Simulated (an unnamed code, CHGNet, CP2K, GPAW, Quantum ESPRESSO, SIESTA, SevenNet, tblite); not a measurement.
## GPAW on C(111) slab, H on the bottom face (80 atoms): settings against a plane-wave reference

Wanted: GPAW inputs and outputs for C(111) slab, H on the bottom face (80 atoms), checked against a plane-wave reference.

Method: the method is named at each step, in GPAW 26.7.0.

## Step 1: Set-up

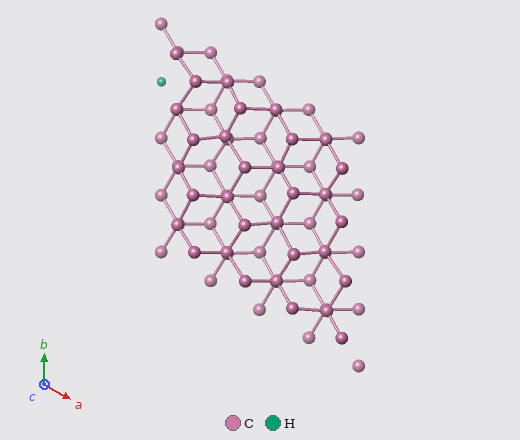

The starting structure, seen from above (carbon pink, hydrogen teal). Bonds to atoms that aren't drawn are left out. Some periodic images of atoms are drawn too.

The cell holds 80 atoms: 64 C and 16 H. Cell: a = 10.089 Å, b = 10.089 Å, c = 15.664 Å, α = 90.0°, β = 90.0°, γ = 120.0°. It derives from C (diamond-structure). Diamond-structure C (a = 3.567 Å), (111) slab of 4 atomic planes, 4 x 4 surface cells, H on the broken bonds of the bottom face, 12 Å of vacuum; displaced by a Gaussian of 0.02 Å. Then every atom was moved at random, 0.05 Å r.m.s. a Cartesian component (hydrogen 0.6 of that). Regions: slab, 64 atoms (64 C); hydrogen, 16 atoms (16 H). Vacuum lies along c.

The yardstick, on the same geometry:

* method: Kohn-Sham DFT, PBE, PAW, plane waves (unnamed code); cutoff 420 eV, Γ point, fermi-dirac smearing of 0.05 eV; PAW set soft_2
* r.m.s. force component: 2.002 eV/Å
* longest force: 7.43 eV/Å
* SCF cycles: 17
* time: 8.8 s on 6 threads of Intel Xeon at 2.30GHz, shared host
* CPU time: 39 s

## Step 2: PBE, LCAO dzp, h 0.2 Å

Method: Kohn-Sham DFT, PBE, PAW, atomic orbitals (dzp).

The input, run.py:

```python
import numpy as np
from ase.io import read
from gpaw import GPAW, FermiDirac

atoms = read("structure.xyz")
atoms.calc = GPAW(
    mode="lcao",
    basis="dzp",
    h=0.2,
    xc="PBE",
    kpts={"size": (1, 1, 1), "gamma": True},
    occupations=FermiDirac(0.05),
    maxiter=200,
    symmetry={"point_group": False},
    txt="gpaw.txt",
)
energy = atoms.get_potential_energy(force_consistent=True)
forces = atoms.get_forces()
print(f"energy {energy:.6f} eV")
print("forces (eV/A)")
for i, (a, f) in enumerate(zip(atoms, forces)):
    print(f"{i:4d} {a.symbol:2s} {f[0]:10.5f} {f[1]:10.5f} {f[2]:10.5f}")
print(f"Fermi level {atoms.calc.get_fermi_level():.4f} eV")
for k in range(len(atoms.calc.get_ibz_k_points())):
    for s in range(atoms.calc.get_number_of_spins()):
        e = atoms.calc.get_eigenvalues(kpt=k, spin=s)
        n = np.searchsorted(e, atoms.calc.get_fermi_level())
        print(f"k {k} spin {s} levels about the Fermi level:", np.round(e[max(n - 6, 0):n], 4).tolist(), "|", np.round(e[n:n + 6], 4).tolist())
```

The input, structure.xyz:

```xyz
80
Lattice="10.08900 0.00000 0.00000 -5.04450 8.73733 0.00000 0.00000 0.00000 15.66426" Properties=species:S:1:pos:R:3 pbc="T T T"
C -1.27959 8.03939 7.61471
C 2.52538 0.00821 7.09560
C -2.45849 7.31280 9.71325
C -1.20937 7.99273 9.17550
C 0.04091 5.81443 7.61252
C -1.24604 6.56689 7.12426
C -1.26299 5.02982 9.62866
C -0.11163 5.87262 9.17503
C 1.26350 7.98251 7.58824
C -0.00953 8.71697 7.08103
C -0.15658 7.27313 9.69633
C 1.23298 8.00794 9.16453
C 1.25442 3.62608 7.60688
C -0.03809 4.40597 7.07586
C -0.04888 2.90245 9.69273
C 1.31732 3.59681 9.04266
C 2.54646 5.84877 7.58996
C 1.27883 6.56672 7.10531
C 1.32862 5.11239 9.60877
C 2.62511 5.85480 9.25178
C 3.78353 7.99876 7.60766
C 2.50308 8.73628 7.08338
C 2.51014 7.23835 9.65999
C 3.82166 7.96591 9.09357
C 2.56276 1.42200 7.54876
C 1.24604 2.19036 7.07774
C 1.27056 0.73629 9.61880
C 2.50757 1.45241 9.02982
C 3.79331 3.64897 7.61675
C 2.55161 4.35503 7.07680
C 2.59307 2.89415 9.63493
C 3.78252 3.71607 9.10971
C 5.04889 5.85008 7.58620
C 3.79821 6.57204 7.09763
C 3.75069 5.19260 9.65561
C 4.99441 5.85969 9.02230
C -3.79200 8.02952 7.60625
C 10.07916 0.01581 7.09011
C 5.07860 7.22315 9.69461
C -3.81672 7.94459 9.17722
C 5.04849 1.42847 7.59247
C 3.77949 2.18529 7.07680
C 3.85935 0.75351 9.71826
C 5.05121 1.46411 9.09263
C 6.29730 3.61699 7.57586
C 5.05651 4.40187 7.08134
C 5.12632 2.85816 9.65341
C 6.24489 3.65483 9.16735
C -2.54248 5.82579 7.60061
C 6.25664 6.55606 7.12661
C 6.23788 5.16367 9.65200
C -2.57683 5.83234 9.22249
C 7.57563 1.45319 7.60343
C 6.31440 2.22225 7.06771
C 6.26330 0.76058 9.58167
C 7.64161 1.42453 9.26384
[... 20 atom lines left out ...]
H -3.76279 6.54234 5.99236
H 6.32525 2.17638 5.98469
H 7.54803 4.33310 6.00348
H -1.25099 2.18494 6.00129
```

Started as:

```
$ OMP_NUM_THREADS=1 python run.py > output.txt
```

Output:

```text
energy -577.168607 eV
forces (eV/A)
   0 C     1.02388   -0.60992   -1.55343
   1 C    -0.21861   -0.91188    1.54525
   2 C    -1.70583   -1.40436   -3.45788
   3 C    -4.19104    3.06054    2.19559
   4 C    -1.49384    1.04770   -1.37427
   5 C    -0.91211   -0.06302   -0.10786
   6 C    -0.91188    2.45147   -2.90543
   7 C     2.92630   -2.14921    3.92448
   8 C    -0.83447    1.33207   -0.61200
   9 C     0.28844    0.65449    1.39580
  10 C     5.17222   -1.63494   -1.90240
  11 C     0.14315   -0.42539    4.31052
  12 C     0.38595    0.13710   -3.77239
  13 C     1.85257   -1.24410    3.00564
  14 C     3.34828   -1.03661   -2.89411
  15 C    -1.27816    1.92051    7.46228
  16 C    -0.06487   -0.96761   -1.06795
  17 C     0.10422   -1.18758    1.58053
  18 C    -1.73536   -1.31794   -3.02755
  19 C    -6.12830    0.22158    2.02788
  20 C     0.31957    0.93371   -2.30214
  21 C     0.81621   -0.20261    3.10488
  22 C     0.67674    3.55650   -3.22958
  23 C    -1.52893    1.21625    6.25024
[...]
72 H    -0.06886    0.08283   -1.28153
  73 H    -0.09917    0.00949   -0.38088
  74 H     0.15904    0.33472   -0.68537
  75 H    -0.06189    0.21326   -0.17079
  76 H    -0.19239    0.14416    0.21080
  77 H     0.05517    0.09199   -1.19351
  78 H     0.04052    0.26266   -0.64605
  79 H    -0.08037   -0.05956   -0.30791
Fermi level 0.4664 eV
k 0 spin 0 levels about the Fermi level: [0.2648, 0.2847, 0.3463, 0.3849, 0.4038, 0.4618] | [0.4982, 0.5091, 0.5482, 0.573, 0.6057, 0.6659]
```

gpaw.txt:

```text
Input parameters:
  mode=LCAO(),
  basis={'default': 'dzp'},
  h=0.2,
  kpts=MonkhorstPack(size=(1, 1, 1), gamma=True),
  maxiter=200,
  occupations=Occupations(name='fermi-dirac', width=0.05, fixmagmom=False),
  symmetry=Symmetry(point_group=False),
  xc=XC(name='PBE')
Unit cell  # Å
| periodic |         x |        y |         z |   lengths |     angles |
|----------|-----------|----------|-----------|-----------|------------|
|      yes | 10.089000 | 0.000000 |  0.000000 | 10.089000 |  90.000000 |
|      yes | -5.044500 | 8.737330 |  0.000000 | 10.089000 |  90.000000 |
|      yes |  0.000000 | 0.000000 | 15.664260 | 15.664260 | 120.000001 |
Number of symmetries: 1
Symmetry operations  # r_c * U_cc + t_c -> r_c
|   | kind |            matrix            |
|---|------|------------------------------|
| 0 |  E   |  1, 0, 0,  0, 1, 0,  0, 0, 1 |
BZ-sampling:
  Number of BZ points: 1
  Number of IBZ points: 1
  Monkhorst-Pack size: [1, 1, 1]
  Monkhorst-Pack shift: [0, 0, 0]
[... lines left out ...]
  Fermi-Dirac:
[... lines left out ...]
    Stencil: 8*3+1=25 point O(h^6) finite-difference Laplacian
xc functional:
  name: PBE with 2 nearest neighbor stencil
interpolation: tri-quintic # 5. degree polynomial
convergence criteria:
- Maximum [total energy] change in last 3 cyles: 0.0005 eV / valence electron
- Maximum integral of absolute [dens]ity change: 0.0001 electrons / valence electron
- Maximum integral of absolute [eigenst]ate change: 4e-08 eV^2 / valence electron
maximum number of iterations: 200
SCF iterations
|iter     |      energy | eigst |  dens |
|---------|-------------|-------|-------|
|iter:   1| -587.965047 |      c|       |
|iter:   2| -585.258094 |      c| -0.84 |
|iter:   3| -595.085147 |      c| -0.90 |
|iter:   4| -590.310025 |      c| -0.92 |
[...]
|iter:  14| -577.013715 |      c| -1.77 |
|iter:  15| -577.025397 |      c| -1.99 |
|iter:  16| -576.963354c|      c| -2.03 |
|iter:  17| -577.012714c|      c| -2.20 |
|iter:  18| -576.963909c|      c| -2.07 |
[...]
|iter:  34| -576.937966c|      c| -3.99 |
|iter:  35| -576.937999c|      c| -4.00 |
|iter:  36| -576.937989c|      c| -4.03c|
Converged in 36 steps
Energy contributions relative to reference atoms: (reference = -65968.041986)
Energy contributions:
  Kinetic:         472.255797
  Coulomb:        -454.989463
  Zero:             11.463125
  External:          0.000000
  Xc:             -605.436830
  Entropy:          -0.461236
  Spinorbit:         0.000000
  ----------------------------
  Free energy:    -577.168607
  Extrapolated:   -576.937989
dipole moment: (-14.652155, -8.691305, -2.168305)  # |e|*Ang
Fermi level: 0.466
Eigenvalues  # (at kpt = [0.000, 0.000, 0.000])
| band index |      eig [eV] | occ [0-2] |
|------------|---------------|-----------|
|          0 |       -20.340 |     2.000 |
|        ... |               |           |
|        128 |         0.114 |     1.998 |
|        129 |         0.223 |     1.985 |
[...]
|        143 |         0.789 |     0.003 |
|        ... |               |           |
|        167 |         7.033 |     0.000 |
Gap: 0.036 eV
Transition (v -> c):
  (s=0, k=0, n=135, [0.00, 0.00, 0.00]) -> (s=0, k=0, n=136, [0.00, 0.00, 0.00])
No difference between direct/indirect transitions
```

Banners, paths, timers and routine set-up lines are dropped from the logs unmarked, and long logs keep their key lines alone; longer cuts are marked.

Against the reference:

- r.m.s. force component: 2.062 eV/Å
- r.m.s. difference of force components: 197.7 meV/Å
- longest difference of force vectors: 644.4 meV/Å
- force difference over r.m.s. force: 9.872 %
- slope of forces against the reference's: 1.026
- correlation of force components: 0.9957

Length of the force difference by element (eV/Å):

```tsv
element	atoms	mean	most
C	64	0.27	0.64
H	16	0.48	0.60
```

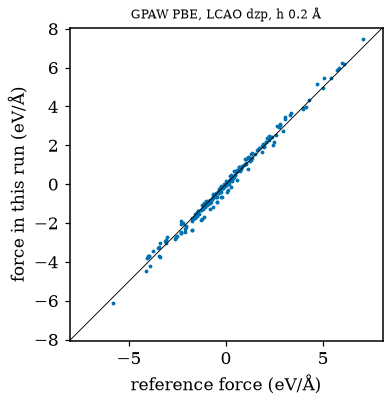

Force components against those of the reference; the line marks equality.

A closer look about C23, picked at random: 13 atoms, nearest first, numbered in the order of the input, with positions taken from that point.

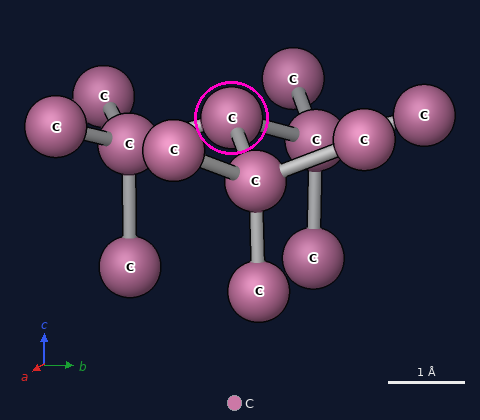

The atoms of the table, within 2.7 Å (arrows a, b, c point along x, y, z); some may hide others; the central atom is ringed.

```tsv
atom	x	y	z	distance (Å)	bonds	Fx	Fy	Fz (eV/Å)
C23	0.00	0.00	0.00	0.00	3	0.68	3.56	-3.23
C20	0.11	-1.38	-0.41	1.45	4	-6.13	0.22	2.03
C12	-1.28	0.77	-0.50	1.57	4	0.14	-0.43	4.31
C24	1.31	0.73	-0.57	1.60	4	-1.53	1.22	6.25
C35	1.24	-2.05	0.00	2.39	3	5.45	-3.70	-3.01
C19	-1.18	-2.13	-0.05	2.43	3	-1.74	-1.32	-3.03
C17	0.04	-1.39	-2.07	2.49	4	-0.06	-0.97	-1.07
C9	-1.25	0.74	-2.07	2.53	4	-0.83	1.33	-0.61
C21	1.27	0.76	-2.05	2.53	4	0.32	0.93	-2.30
C63	1.26	2.21	0.06	2.55	3	2.38	-1.63	-3.80
C39	2.57	-0.02	0.03	2.57	3	-1.56	0.13	-3.71
C55	-1.29	2.26	-0.08	2.60	3	2.02	-1.19	-2.08
C11	-2.67	0.03	0.04	2.67	3	5.17	-1.63	-1.90
```

Atoms are counted from 1 here, from 0 in the log.

Forces lie 9.9 % from the reference's.

## Step 3: PBE, LCAO dzp, h 0.2 Å, other mixer settings

Method: Kohn-Sham DFT, PBE, PAW, atomic orbitals (dzp).

run.py: that of step 2 with these lines changed.

```diff
@@ -2,3 +2,3 @@
 from ase.io import read
-from gpaw import GPAW, FermiDirac
+from gpaw import GPAW, FermiDirac, Mixer
 
@@ -12,2 +12,3 @@
     occupations=FermiDirac(0.05),
+    mixer=Mixer(0.03, 7, 100),
     maxiter=200,
```

structure.xyz is that of step 2.

Output:

```text
energy -577.168609 eV
forces (eV/A)
   0 C     1.02346   -0.60866   -1.55199
   1 C    -0.22004   -0.91058    1.55727
   2 C    -1.70529   -1.40858   -3.50865
   3 C    -4.18779    3.06148    2.17993
   4 C    -1.49372    1.04548   -1.37582
   5 C    -0.91014   -0.06284   -0.09364
   6 C    -0.91621    2.44752   -2.92698
   7 C     2.92540   -2.14655    3.91199
   8 C    -0.83474    1.33289   -0.60995
   9 C     0.28939    0.65419    1.40858
  10 C     5.17507   -1.63831   -1.94942
  11 C     0.14155   -0.42566    4.29827
[...]
75 H    -0.06160    0.21344   -0.17127
  76 H    -0.19216    0.14426    0.21090
  77 H     0.05565    0.09229   -1.19342
  78 H     0.04050    0.26285   -0.64597
  79 H    -0.08080   -0.05949   -0.30822
Fermi level 0.4656 eV
k 0 spin 0 levels about the Fermi level: [0.264, 0.2838, 0.3456, 0.3839, 0.4031, 0.4611] | [0.4975, 0.5081, 0.5475, 0.5723, 0.605, 0.6652]
```

gpaw.txt:

```text
Input parameters:
  mode=LCAO(),
  basis={'default': 'dzp'},
  h=0.2,
  kpts=MonkhorstPack(size=(1, 1, 1), gamma=True),
  maxiter=200,
  mixer=Pulay(name='pulay', nmaxold=7, beta=0.03, weight=100, sigma=0.015, g_ss=None),
  occupations=Occupations(name='fermi-dirac', width=0.05, fixmagmom=False),
[... lines left out ...]
  Fermi-Dirac:
[... lines left out ...]
convergence criteria:
- Maximum [total energy] change in last 3 cyles: 0.0005 eV / valence electron
[... lines left out ...]
Converged in 34 steps
[... lines left out ...]
  Free energy:    -577.168609
[... lines left out ...]
Fermi level: 0.466
[... lines left out ...]
|          0 |       -20.340 |     2.000 |
|        ... |               |           |
|        128 |         0.113 |     1.998 |
|        129 |         0.222 |     1.985 |
[...]
|        143 |         0.789 |     0.003 |
|        ... |               |           |
|        167 |         7.033 |     0.000 |
Gap: 0.036 eV
Transition (v -> c):
  (s=0, k=0, n=135, [0.00, 0.00, 0.00]) -> (s=0, k=0, n=136, [0.00, 0.00, 0.00])
No difference between direct/indirect transitions
```

Numbers from this run, and their distance from the reference:

```yaml
r_m_s_force_component: 2.061 eV/Å
r_m_s_difference_of_force_components: 198.9 meV/Å
longest_difference_of_force_vectors: 622.5 meV/Å
force_difference_over_r_m_s_force: 9.933 %
slope_of_forces_against_the_reference_s: 1.025
correlation_of_force_components: 0.9956
energy_less_the_same_level_run_s: 0 meV/atom
r_m_s_force_difference_from_the_same_level_run: 8.201 meV/Å
```

Against the first run (9.9 %), the force difference from the reference is 9.9 %: another solver or mixer reaches the same state.

## Step 4: PBE, LCAO dzp, h 0.28 Å

Method: Kohn-Sham DFT, PBE, PAW, atomic orbitals (dzp).

run.py: that of step 3 with these lines changed.

```diff
@@ -2,3 +2,3 @@
 from ase.io import read
-from gpaw import GPAW, FermiDirac, Mixer
+from gpaw import GPAW, FermiDirac
 
@@ -8,3 +8,3 @@
     basis="dzp",
-    h=0.2,
+    h=0.28,
     xc="PBE",
@@ -12,3 +12,2 @@
     occupations=FermiDirac(0.05),
-    mixer=Mixer(0.03, 7, 100),
     maxiter=200,
```

structure.xyz is that of step 3.

Output:

```text
energy -539.050690 eV
forces (eV/A)
   0 C     1.07539   -0.58800   -1.79316
   1 C    -0.14396   -0.91349    1.16365
   2 C    -1.63477   -1.30077   -3.22229
   3 C    -4.01330    2.84011    2.43341
   4 C    -1.48391    0.97872   -1.57077
   5 C    -0.84358   -0.08605   -0.20228
   6 C    -0.95301    2.35363   -3.10367
   7 C     2.80599   -2.17689    4.11094
   8 C    -0.84375    1.38938   -0.67198
   9 C     0.33475    0.58171    1.03815
  10 C     5.09135   -1.38042   -1.55732
  11 C     0.25197   -0.47401    4.51863
  12 C     0.32070    0.18563   -3.86592
  13 C     1.88095   -1.26832    2.66950
  14 C     3.32576   -0.87883   -2.47419
  15 C    -1.04915    1.84087    7.25911
  16 C    -0.16518   -0.94716   -1.09210
  17 C     0.21933   -1.17883    1.25550
  18 C    -1.71709   -1.14356   -3.27754
  19 C    -5.87739    0.01155    2.10623
  20 C     0.28826    0.97044   -2.43141
  21 C     0.83686   -0.21897    2.76057
  22 C     0.69597    3.50244   -3.08562
  23 C    -1.29868    1.24359    6.31888
[...]
72 H    -0.76732   -0.10050   -1.45764
  73 H     1.92256    0.21680   -2.08377
  74 H    -1.13843   -1.47245   -2.36054
  75 H     0.96518   -1.79708   -1.57565
  76 H     1.43662   -0.69586   -1.21428
  77 H     1.64141   -0.55424   -2.83055
  78 H    -1.02142   -1.76448   -1.46933
  79 H     0.81193   -0.00742   -1.28099
Fermi level 0.4864 eV
k 0 spin 0 levels about the Fermi level: [0.2855, 0.3046, 0.367, 0.4038, 0.4245, 0.4811] | [0.5183, 0.5296, 0.5681, 0.5925, 0.6265, 0.6867]
```

gpaw.txt:

```text
Input parameters:
  mode=LCAO(),
  basis={'default': 'dzp'},
  h=0.28,
  kpts=MonkhorstPack(size=(1, 1, 1), gamma=True),
  maxiter=200,
  occupations=Occupations(name='fermi-dirac', width=0.05, fixmagmom=False),
  symmetry=Symmetry(point_group=False),
  xc=XC(name='PBE')
Unit cell  # Å
| periodic |         x |        y |         z |   lengths |     angles |
[... lines left out ...]
  Fermi-Dirac:
[... lines left out ...]
convergence criteria:
- Maximum [total energy] change in last 3 cyles: 0.0005 eV / valence electron
[... lines left out ...]
Converged in 34 steps
[... lines left out ...]
  Free energy:    -539.050690
  Extrapolated:   -538.820188
dipole moment: (-15.359471, -8.295987, -2.163609)  # |e|*Ang
Fermi level: 0.486
Eigenvalues  # (at kpt = [0.000, 0.000, 0.000])
| band index |      eig [eV] | occ [0-2] |
|------------|---------------|-----------|
|          0 |       -20.352 |     2.000 |
|        ... |               |           |
|        128 |         0.133 |     1.998 |
|        129 |         0.242 |     1.985 |
[...]
|        143 |         0.810 |     0.003 |
|        ... |               |           |
|        167 |         7.059 |     0.000 |
Gap: 0.037 eV
Transition (v -> c):
  (s=0, k=0, n=135, [0.00, 0.00, 0.00]) -> (s=0, k=0, n=136, [0.00, 0.00, 0.00])
No difference between direct/indirect transitions
```

Compared with the plane-wave run:

```
r.m.s. force component                          : 2.11 eV/Å
r.m.s. difference of force components           : 635.1 meV/Å
longest difference of force vectors             : 3085 meV/Å
force difference over r.m.s. force              : 31.72 %
slope of forces against the reference's         : 1.005
correlation of force components                 : 0.9547
energy less the same-level run's                : 476.5 meV/atom
r.m.s. force difference from the same-level run : 575.9 meV/Å
```

This is a coarse setting, run to see what it loses.

Against the first run (9.9 %), the force difference from the reference is 32 %: the grid matters here.

The difference per atom is largest on H (2.2 eV/Å on average, against 0.28 on C).

(Continued in part 2 of 2.)

[Also dropped from logs without a mark: logging warnings of Python, and SIESTA's first energy breakdown and zero terms.]

[Logs are printed without paths, hosts, clocks, repeated set-up lines and the standing remarks that a program may print on its own settings, such as how far it seeks lower states.]

[Hosts, paths, dates, database ids (printed as entryN), source tags and the programs' standing remarks are cut or masked in the printed files.]

[This study's Quantum ESPRESSO runs used version 7.5.]
